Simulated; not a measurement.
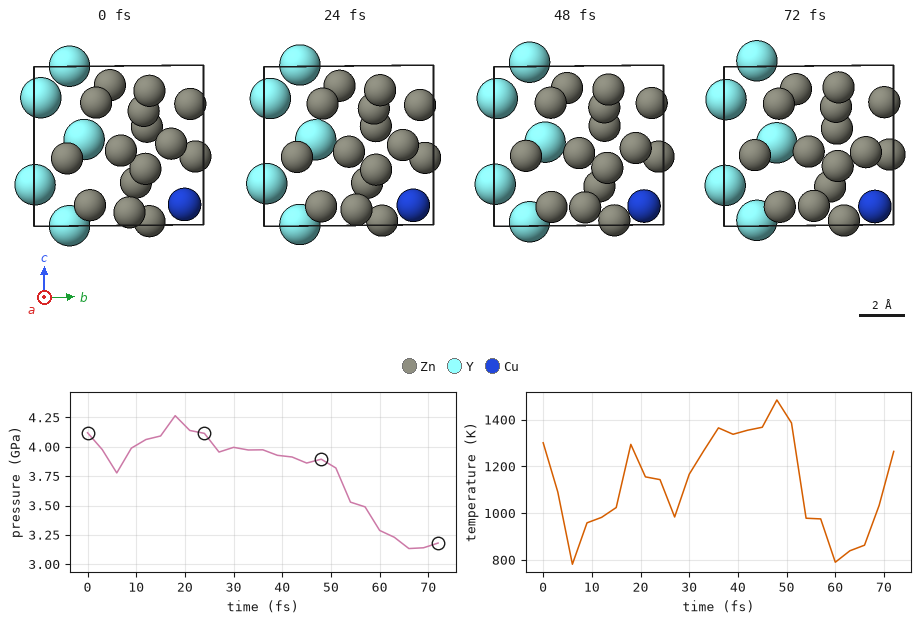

First-principles dynamics of an amorphous cell of composition Y₄Zn₁₅Cu (20 atoms in the cell), 72 fs long. Frames and the history of the run. The picture is a spheres-only view of the simulation cell, seen along the a axis.

Theory: DFT PBE, scalar-relativistic, plane waves, PAW. Run with plane-wave cutoff 320 eV; k-point mesh 1 × 1 × 1; Fermi-Dirac smearing 0.118 eV; set temperature 1370 K; time step 3 fs.

**Describe the run.**

The mean temperature in the second half is 1157 K (standard deviation 237 K). The potential energy still changes at the end, so equilibrium isn't shown. The potential energy in the second half lies on average 36.9 meV per atom below the first frame. The mean pressure there is 3.6 GPa. In the second half of the run the atoms are, in the root-mean-square, this far from where they began (common drift taken out): Zn 0.25 Å, Y 0.24 Å, Cu 0.16 Å. The run lasts only 72 fs, too short to tell vibration from diffusion.

Limits of the set-up: the k-point mesh may be coarse for a cell with partly filled bands; the cutoff lies below the recommended one; the periodic images lie only 7.1 Å apart, so the values are limited by the cell's size.

Run time: the PBE dynamics run behind this (20 atoms in its input) needed 82 s (wall time) on 2 threads of Arm Neoverse V1, with a peak memory of 0.54 GiB. Launch command: `dft run input.yaml --threads 2 --pin off --max-ram 5120MiB --backend cpu --events-out ev --progress --plain --runs-dir out`. The host was shared with other jobs. The program was a development build.
